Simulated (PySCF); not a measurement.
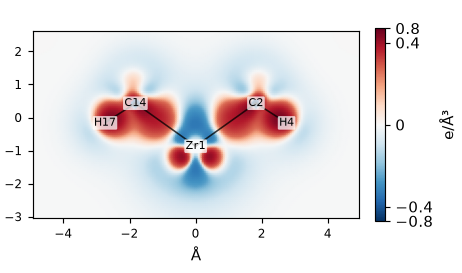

ZrMe4 (C₄H₁₂Zr). Deformation density (molecule less spherical, spin-averaged free atoms) in the plane of Zr1, C2, H4, C14 and H17; colour scale in e/Å³, logarithmic beyond ±0.1; red: gain, blue: loss.

Level of theory: r2SCAN/def2-SVPD (PySCF), at a geometry from GFN2-xTB. Core potentials replace the inner electrons of Zr; spin–orbit coupling isn't included. This is a single-reference result, which may miss multireference character in this system. No frequency check shows the geometry to be a minimum. GFN2-xTB bond lengths at metals and heavier atoms can be off by up to 0.1 Å and shapes distorted, which carries into these values.

The calculation's input:

```python
import numpy as np
from pyscf import gto, scf, dft
from pyscf.scf import atom_ks, atom_hf
from scipy.linalg import block_diag

def solve(mol, dm0=None, hcore=None):
    mf = (dft.UKS if mol.spin else dft.RKS)(mol, xc='r2scan')
    mf.grids.level = 3
    mf = mf.density_fit(auxbasis='def2-universal-jkfit')
    mf.conv_tol, mf.max_cycle = 1e-8, 80
    if hcore is not None:
        mf.get_hcore = lambda *args: hcore
    mf.kernel(dm0)
    if not mf.converged:
        mf = mf.newton().run(mf.mo_coeff, mf.mo_occ, max_cycle=30)
    assert mf.converged, 'SCF not converged'
    return mf

mol = gto.M(atom='''
Zr    -0.00372    -0.00100     0.00118
C      1.30282     0.53080     1.74038
H      2.34897     0.69199     1.42345
H      1.31087    -0.26560     2.50614
H      0.96298     1.45855     2.23473
C     -2.07303    -0.47730     0.71264
H     -2.76821    -0.62049    -0.13420
H     -2.48277     0.33539     1.33907
H     -2.09777    -1.40169     1.31755
C      0.86506    -1.78129    -1.04426
H      0.18754    -2.16659    -1.82699
H      1.06031    -2.61244    -0.34323
H      1.82404    -1.53477    -1.53392
C     -0.08042     1.73124    -1.41301
H      0.93286     2.08217    -1.67949
H     -0.62052     2.58803    -0.97174
H     -0.59599     1.46483    -2.35305
''', basis='def2-svpd', ecp={'Zr': 'def2-svpd'}, charge=0, spin=0, verbose=4)
mf = solve(mol)
mf.analyze()
# spherically averaged free atoms, for the promolecule
atom_ks.AtomSphAverageRKS.init_guess_by_vsap = lambda self, mol=None: self.init_guess_by_minao(mol)  # core potentials
atm = atom_ks.get_atm_nrks(mol, xc='r2scan')
pro = block_diag(*[(atm[a[0]][2] * atm[a[0]][3]) @ atm[a[0]][2].T for a in mol._atom])
np.savez('result.npz', e=mf.e_tot, c=mf.mo_coeff, occ=mf.mo_occ, eps=mf.mo_energy, pro=pro, dip=mf.dip_moment(verbose=0), s2=mf.spin_square()[0])
```

Run with:

```sh
OMP_NUM_THREADS=1 python input.py
```

The run took 2.6 min on 1 thread of Intel(R) Xeon(R) Processor @ 2.50GHz (Skylake/Cascade Lake), with other jobs on the host, peak memory 0.81 GiB.

Partitions, critical points and surface values were worked out afterwards from this run's density.

Describe the bonding that the map shows.

C14–H17: +0.55 e/Å³ at the bond critical point (bond length 1.10 Å). C2–H4: +0.55 e/Å³ at the bond critical point (bond length 1.10 Å). Zr1–C14 and Zr1–C2: +0.22 e/Å³ at the bond critical point (bond length 2.24 Å). In all, 3.6 electrons gather in the regions of gain relative to the promolecule.

Where do the Hirshfeld charges lie?

The highest Hirshfeld charge is on Zr1 (+0.75 e), the lowest on C2, C6, C10 and C14 (−0.28 e).
